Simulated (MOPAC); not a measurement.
# PM6-DH2 (photon energies (0) eV) run of C2H6AlNO (SMILES [AlH2][N]1COC1)

Aim: the energy difference between two shapes of C2H6AlNO at PM6-DH2 (photon energies (0) eV), from 2 runs. 

Program for the calculation: MOPAC 23.2.5.

4 further runs of the same task are left out: 1 that didn't finish, 3 set aside as unsound or not needed.

## Step 1: The molecule

C2H6AlNO: 11 atoms, total charge 0, spin state singlet. As SMILES, `[AlH2][N]1COC1`. Geometry: a GFN2-xTB relaxation, a rough one for these elements and not checked as a minimum.

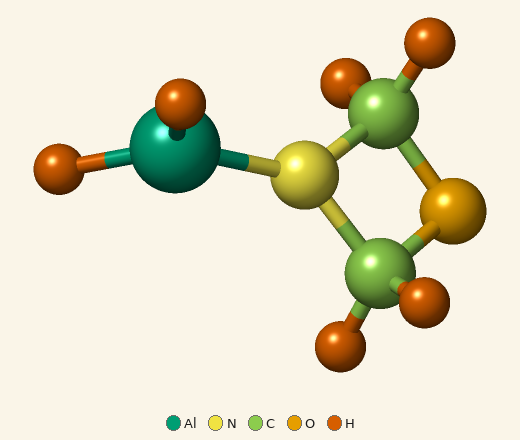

Viewed from a chosen angle; aluminium teal, nitrogen yellow, carbon green, oxygen amber, hydrogen orange.

## Step 2: The response to a field at PM6-DH2 (photon energies (0) eV)

mol.mop

```
PM6-DH2 1SCF POLAR(E=(0.0)) AUX(PRECISION=9) THREADS=1
C2H6AlNO polarizability

Al -1.236870 1 1.335250 1 -0.720100 1
N -0.089970 1 0.118830 1 -0.067660 1
C -0.081950 1 -0.836750 1 1.046390 1
O 1.197240 1 -1.329780 1 0.694570 1
C 1.242420 1 -0.410070 1 -0.380560 1
H -1.182410 1 2.789490 1 -0.214150 1
H -2.282550 1 0.916160 1 -1.769810 1
H -0.858750 1 -1.612110 1 0.995540 1
H -0.091390 1 -0.377460 1 2.045030 1
H 1.323600 1 -0.909320 1 -1.355700 1
H 2.060620 1 0.315760 1 -0.273560 1
```

Launch:

```console
mopac mol.mop
```

mol.out:

```text
MOPAC v23.2.5
PM6-DH2 CALCULATION RESULTS
[...]
           Empirical Formula: C2 H6 N O Al  =    11 atoms
      MOLECULAR POINT GROUP   :   C2v
[...]
          *                 WARNING                   *
          *                                           *
[...]
          *              END OF WARNING               *
          *                                           *
[...]
     SCF FIELD WAS ACHIEVED
[...]
          FINAL HEAT OF FORMATION =         53.15031 KCAL/MOL =     222.38090 KJ/MOL
          COSMO AREA              =        126.73 SQUARE ANGSTROMS
          COSMO VOLUME            =        117.55 CUBIC ANGSTROMS
          IONIZATION POTENTIAL    =          8.317237 EV
          HOMO LUMO ENERGIES (EV) =         -8.317  0.726
          NO. OF FILLED LEVELS    =         14
          MOLECULAR WEIGHT        =         87.0570         POINT GROUP:  C2v
[...]
              NET ATOMIC CHARGES AND DIPOLE CONTRIBUTIONS
  ATOM NO.   TYPE          CHARGE      No. of ELECS.   s-Pop       p-Pop       d-Pop
    1         Al           0.559500        2.4405     1.01125     1.39142     0.03783
    2          N          -0.754376        5.7544     1.56780     4.18657
    3          C           0.221839        3.7782     1.08319     2.69497
    4          O          -0.474716        6.4747     1.85619     4.61853
    5          C           0.227492        3.7725     1.08317     2.68934
    6          H          -0.092758        1.0928     1.09276
    7          H          -0.093146        1.0931     1.09315
    8          H           0.101691        0.8983     0.89831
    9          H           0.101586        0.8984     0.89841
   10          H           0.101485        0.8985     0.89851
   11          H           0.101404        0.8986     0.89860
 DIPOLE           X         Y         Z       TOTAL
 POINT-CHG.    -1.725     1.936    -0.997     2.778
 HYBRID         0.464    -0.512     0.253     0.736
 SUM           -1.260     1.425    -0.744     2.043
[...]
          CARTESIAN COORDINATES
    NO.       ATOM         X         Y         Z
     1        Al       -1.9107    0.0015   -0.0040
     2         N       -0.1162    0.0137    0.0096
     3         C        0.9487   -0.9964    0.0083
     4         O        1.9659   -0.0127   -0.0152
     5         C        0.9734    0.9964    0.0062
     6         H       -2.6878   -0.0022    1.3264
     7         H       -2.6662   -0.0236   -1.3455
     8         H        0.9705   -1.6435   -0.8794
     9         H        0.9918   -1.6190    0.9132
    10         H        1.0115    1.6403   -0.8830
    11         H        1.0321    1.6192    0.9098
[...]
 * JOB ENDED NORMALLY *
[...]
```

Run time: 0.04 s. Hardware: 1 thread of Arm Neoverse V1, shared host.

## Step 3: The distorted shape, same level

run.mop

```
PM6-DH2 1SCF POLAR(E=(0.0)) THREADS=1 AUX(PRECISION=6)
C2H6AlNO

Al    -1.191289 +1     1.382627 +1    -0.735734 +1
N     -0.093893 +1     0.159971 +1    -0.147167 +1
C     -0.051942 +1    -0.951514 +1     1.056012 +1
O      1.180402 +1    -1.265776 +1     0.723882 +1
C      1.322900 +1    -0.459918 +1    -0.305531 +1
H     -1.187038 +1     2.784529 +1    -0.228270 +1
H     -2.258692 +1     0.994208 +1    -1.748553 +1
H     -0.861594 +1    -1.662705 +1     0.901665 +1
H     -0.072612 +1    -0.369871 +1     2.047936 +1
H      1.355758 +1    -0.942454 +1    -1.376844 +1
H      1.982422 +1     0.326805 +1    -0.236093 +1
```

Launch:

```console
mopac run.mop
```

run.out:

```text
MOPAC v23.2.5
PM6-DH2 CALCULATION RESULTS
[...]
           Empirical Formula: C2 H6 N O Al  =    11 atoms
      MOLECULAR POINT GROUP   :   C2
[...]
          *                 WARNING                   *
          *                                           *
[...]
          *              END OF WARNING               *
          *                                           *
[...]
     SCF FIELD WAS ACHIEVED
[...]
          FINAL HEAT OF FORMATION =         90.19594 KCAL/MOL =     377.37981 KJ/MOL
          COSMO AREA              =        129.27 SQUARE ANGSTROMS
          COSMO VOLUME            =        119.39 CUBIC ANGSTROMS
          IONIZATION POTENTIAL    =          8.264739 EV
          HOMO LUMO ENERGIES (EV) =         -8.265  0.811
          NO. OF FILLED LEVELS    =         14
          MOLECULAR WEIGHT        =         87.0570         POINT GROUP:  C2
[...]
              NET ATOMIC CHARGES AND DIPOLE CONTRIBUTIONS
  ATOM NO.   TYPE          CHARGE      No. of ELECS.   s-Pop       p-Pop       d-Pop
    1         Al           0.539170        2.4608     0.99452     1.42747     0.03884
    2          N          -0.827036        5.8270     1.62672     4.20032
    3          C           0.228507        3.7715     1.10851     2.66299
    4          O          -0.441593        6.4416     1.75861     4.68299
    5          C           0.246163        3.7538     1.08002     2.67382
    6          H          -0.101100        1.1011     1.10110
    7          H          -0.105567        1.1056     1.10557
    8          H           0.120702        0.8793     0.87930
    9          H           0.119535        0.8805     0.88046
   10          H           0.116241        0.8838     0.88376
   11          H           0.104979        0.8950     0.89502
 DIPOLE           X         Y         Z       TOTAL
 POINT-CHG.    -0.772     0.648    -0.250     1.038
 HYBRID         0.476    -0.321     0.209     0.611
 SUM           -0.296     0.327    -0.041     0.443
[...]
          CARTESIAN COORDINATES
    NO.       ATOM         X         Y         Z
     1        Al       -1.9289   -0.0077    0.0121
     2         N       -0.1853    0.0523   -0.0305
     3         C        1.0634   -1.0086   -0.0225
     4         O        1.9142   -0.0082    0.0326
     5         C        1.0561    0.9877   -0.0041
     6         H       -2.7064   -0.0203    1.2842
     7         H       -2.6976   -0.1385   -1.2947
     8         H        0.9999   -1.6281   -0.9155
     9         H        1.0211   -1.5656    0.9828
    10         H        1.0073    1.6311   -0.9867
    11         H        0.9429    1.5802    0.8295
[...]
 * JOB ENDED NORMALLY *
[...]
```

It took 0.04 s on 1 thread of Arm Neoverse V1, shared host.

## Step 4: Results

Level: PM6-DH2 (photon energies (0) eV).

```
                                   quantity          value
                 first shape: dipole moment         2.04 D
                   first shape: HOMO energy       -8.32 eV
                   first shape: LUMO energy        0.73 eV
                 first shape: HOMO–LUMO gap        9.04 eV
             first shape: heat of formation  53.2 kcal/mol
    first shape: mean static polarisability     42.3 bohr³
             distorted shape: dipole moment         0.44 D
               distorted shape: HOMO energy       -8.27 eV
               distorted shape: LUMO energy        0.81 eV
             distorted shape: HOMO–LUMO gap        9.08 eV
         distorted shape: heat of formation  90.2 kcal/mol
distorted shape: mean static polarisability     43.3 bohr³
     energy change with the atoms displaced       1.606 eV
```

What this shows: With the atoms displaced the energy rises by 1.61 eV (155 kJ/mol). The first shape isn't relaxed at this level, so the change isn't measured from a minimum.
